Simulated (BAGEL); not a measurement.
# TiCl2O (TiOCl2): HF/def2-SVPD (density fitting with qzvpp-jkfit)

Aim: the energy change on altering one bond length of TiCl2O (TiOCl2) at HF/def2-SVPD (density fitting with qzvpp-jkfit), from 2 runs. 

The calculation is run with BAGEL 1.2.2.

7 further runs of the same task are left out: 5 that didn't finish, 2 set aside as unsound or not needed.

## (1) The system as given

The species is TiCl2O (4 atoms), meant as a singlet with charge 0. As SMILES, `[O]=[Ti]([Cl])[Cl]`. Geometry: a GFN2-xTB relaxation, a rough one for these elements and not checked as a minimum.

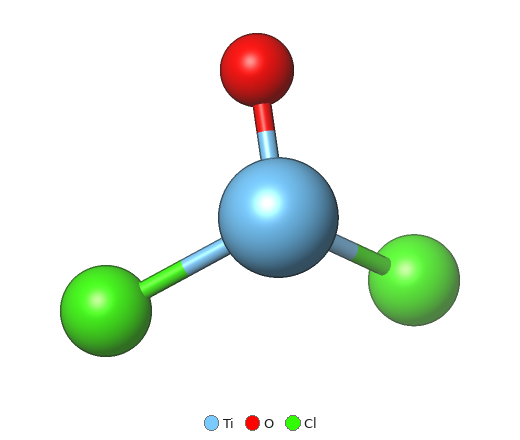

The structure, seen from a chosen angle (titanium blue, oxygen red, chlorine green).

## (2) A single-point energy at HF/def2-SVPD (density fitting with qzvpp-jkfit)

input.json reads:

```json
{ "bagel" : [

{
  "title" : "molecule",
  "basis" : "def2-svpd.json",
  "df_basis" : "qzvpp-jkfit",
  "angstrom" : "true",
  "geometry" : [
    { "atom" : "Ti", "xyz" : [    0.140340,   -0.004470,    0.578720 ] },
    { "atom" : "O", "xyz" : [    1.608710,   -0.021050,   -0.027370 ] },
    { "atom" : "Cl", "xyz" : [   -0.851130,    1.699370,   -0.270280 ] },
    { "atom" : "Cl", "xyz" : [   -0.897930,   -1.673840,   -0.281080 ] }
  ]
},
{
  "title" : "hf"
},
{
  "title" : "print",
  "file" : "orbitals.molden",
  "orbitals" : "true"
}

]}
```

The basis set def2-SVPD is read from a file made from the Basis Set Exchange's data (not shown).

Command:

```
$ BAGEL_NUM_THREADS=1 BAGEL input.json > input.out
```

Log:

```text
* using 1 threads per process

  ===============================================================
  ===============================================================

  *** Geometry ***

  { "atom" : "Ti", "xyz" : [      0.265204,     -0.008447,      1.093622 ] },
  { "atom" : "O", "xyz" : [      3.040021,     -0.039779,     -0.051722 ] },
  { "atom" : "Cl", "xyz" : [     -1.608403,      3.211344,     -0.510755 ] },
  { "atom" : "Cl", "xyz" : [     -1.696842,     -3.163099,     -0.531164 ] },

  Number of auxiliary basis functions:      597

  Since a DF basis is specified, we compute 2- and 3-index integrals:
    o Being stored without compression. Storage requirement is 0.059 GB

  Number of basis functions:      111
  Number of electrons      :       64

    * METHOD: MOLECULE                             0.88

  *** RHF ***

  === Nuclear Repulsion ===
   336.1848842054

      * DIIS with orbital gradients will be used.

  === RHF iteration (def2-svpd.json) ===
      0      -1841.23917500          0.02620304           0.38
      1      -1836.82496619          0.09317186           0.36
      2      -1841.88377665          0.00988415           0.30
      3      -1841.94418008          0.00255594           0.29
      4      -1841.94915288          0.00080086           0.29
      5      -1841.94982932          0.00019764           0.30
      6      -1841.94994583          0.00012628           0.31
      7      -1841.95002972          0.00006370           0.31
      8      -1841.95005149          0.00003008           0.31
      9      -1841.95005663          0.00001387           0.30
     10      -1841.95005724          0.00000592           0.30
     11      -1841.95005732          0.00000318           0.31
     12      -1841.95005734          0.00000246           0.30
     13      -1841.95005736          0.00000113           0.30
     14      -1841.95005737          0.00000055           0.30
     15      -1841.95005737          0.00000032           0.25
     16      -1841.95005737          0.00000019           0.26
     17      -1841.95005737          0.00000008           0.31
     18      -1841.95005737          0.00000006           0.31
     19      -1841.95005737          0.00000003           0.31
     20      -1841.95005737          0.00000001           0.28
     21      -1841.95005737          0.00000001           0.34
     22      -1841.95005737          0.00000001           0.24
    * SCF iteration converged.

    * Permanent dipole moment:
           (    0.233035,     0.006853,    -2.053461) a.u.

    * METHOD: HF                                   7.74

    * METHOD: PRINT                                0.03

  ===============================================================
```

It took 9.3 s on 1 thread of Intel Xeon at 2.50GHz (Skylake/Cascade Lake), shared host.

## (3) The distorted shape

hf.json reads:

```json
{ "bagel": [

{
  "title": "molecule",
  "basis": "def2-svpd.json",
  "df_basis": "qzvpp-jkfit",
  "angstrom": true,
  "geometry": [
    { "atom": "Ti", "xyz": [    0.437793,   -0.515642,    0.833430 ] },
    { "atom": "O", "xyz": [    1.906163,   -0.532222,    0.227340 ] },
    { "atom": "Cl", "xyz": [   -0.851130,    1.699370,   -0.270280 ] },
    { "atom": "Cl", "xyz": [   -0.600477,   -2.185012,   -0.026370 ] }
  ]
},
{ "title": "hf", "charge": 0 },
{ "title": "print", "file": "orbitals.molden", "orbitals": true }

]}
```

The basis set def2-SVPD is read from a file made from the Basis Set Exchange's data (not shown).

Command:

```
$ BAGEL_NUM_THREADS=1 BAGEL hf.json > hf.out
```

Log:

```text
* using 1 threads per process

  ===============================================================
  ===============================================================

  *** Geometry ***

  { "atom" : "Ti", "xyz" : [      0.827309,     -0.974422,      1.574954 ] },
  { "atom" : "O", "xyz" : [      3.602126,     -1.005754,      0.429610 ] },
  { "atom" : "Cl", "xyz" : [     -1.608403,      3.211344,     -0.510755 ] },
  { "atom" : "Cl", "xyz" : [     -1.134737,     -4.129074,     -0.049832 ] },

  Number of auxiliary basis functions:      597

  Since a DF basis is specified, we compute 2- and 3-index integrals:
    o Being stored without compression. Storage requirement is 0.059 GB

  Number of basis functions:      111
  Number of electrons      :       64

    * METHOD: MOLECULE                             1.17

  *** RHF ***

  === Nuclear Repulsion ===
   304.9800538251

      * DIIS with orbital gradients will be used.

  === RHF iteration (def2-svpd.json) ===
      0      -1841.12362966          0.02669042           0.33
      1      -1830.96783151          0.13154854           0.32
      2      -1841.67489201          0.01953336           0.38
      3      -1841.89104242          0.00513359           0.32
      4      -1841.91082328          0.00201329           0.34
      5      -1841.91407115          0.00027525           0.34
      6      -1841.91425967          0.00015609           0.34
      7      -1841.91438012          0.00010212           0.32
      8      -1841.91443270          0.00004920           0.34
      9      -1841.91445167          0.00001639           0.38
     10      -1841.91445298          0.00000749           0.34
     11      -1841.91445318          0.00000517           0.31
     12      -1841.91445324          0.00000315           0.27
     13      -1841.91445328          0.00000147           0.32
     14      -1841.91445329          0.00000085           0.32
     15      -1841.91445329          0.00000051           0.26
     16      -1841.91445330          0.00000023           0.27
     17      -1841.91445330          0.00000013           0.26
     18      -1841.91445330          0.00000008           0.26
     19      -1841.91445330          0.00000006           0.27
     20      -1841.91445330          0.00000003           0.27
     21      -1841.91445330          0.00000001           0.27
     22      -1841.91445330          0.00000001           0.27
    * SCF iteration converged.

    * Permanent dipole moment:
           (   -0.491915,     1.299953,    -2.496872) a.u.

    * METHOD: HF                                   7.98

    * METHOD: PRINT                                0.03

  ===============================================================
```

It took 9.9 s on 1 thread of Intel Xeon at 2.50GHz (Skylake/Cascade Lake), shared host.

## (4) Results

At HF/def2-SVPD (density fitting with qzvpp-jkfit):

| quantity | value |
| --- | --- |
| first shape: total energy | -1841.95006 Eh |
| first shape: dipole moment | 5.25 D |
| first shape: HOMO energy | -12.21 eV |
| first shape: LUMO energy | -0.90 eV |
| first shape: HOMO–LUMO gap | 11.32 eV |
| distorted shape: total energy | -1841.91445 Eh |
| distorted shape: dipole moment | 7.26 D |
| distorted shape: HOMO energy | -11.05 eV |
| distorted shape: LUMO energy | -1.62 eV |
| distorted shape: HOMO–LUMO gap | 9.43 eV |
| energy change with the Ti1–Cl3 bond stretched from 2.146 to 2.790 Å | 0.969 eV |

**Reading.** With the Ti1–Cl3 bond stretched from 2.146 to 2.790 Å the energy rises by 0.97 eV (93.5 kJ/mol). The first shape isn't relaxed at this level, so the change isn't measured from a minimum.
